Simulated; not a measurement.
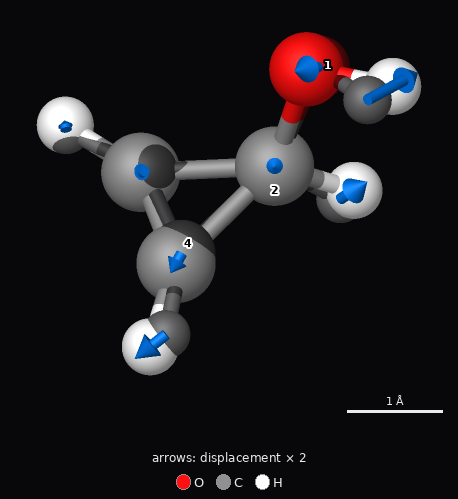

This is a relaxation of C$_{3}$H$_{4}$O (coarse preliminary run). The starting structure is drawn faded, the final one solid; blue arrows show the displacements, magnified 2 times. The two geometries are superimposed by the best rigid fit.

A ball-and-stick model, seen from a free direction.

The start comes from a force field.

Method: RKS PBE-D4/def2-SVP. Settings: force threshold 0.03 eV/Å; at most 200 steps.

### Which element moves most?

Hydrogen: up to 0.44 Å, against 0.22 Å for oxygen.

### Describe the change and its energy.

The atom that moves furthest after the best rigid fit is an H atom (0.44 Å). By element the largest moves are H 0.44 Å, O 0.22 Å, C 0.12 Å. Among the contacts that change: C–C 1.205 → 1.318 Å, C–C 1.415 → 1.501 Å, H–O 1.016 → 0.974 Å, C–O 1.387 → 1.410 Å. Among the angles between lasting bonds that change: C–C–H 115.3° → 120.7°, C–O–H 112.0° → 106.9°, C–C–H 143.1° → 147.9°. Among other motions, torsion angles change about C–O by about 45°. After 9 accepted moves (10 points after the start) the energy has fallen by 18.9 kcal/mol. The largest force component goes from 11 to 0.016 eV/Å. The line search rejected the trial step at point 7 of the run, counted from 0. The run took about 19 core-seconds on a shared host.
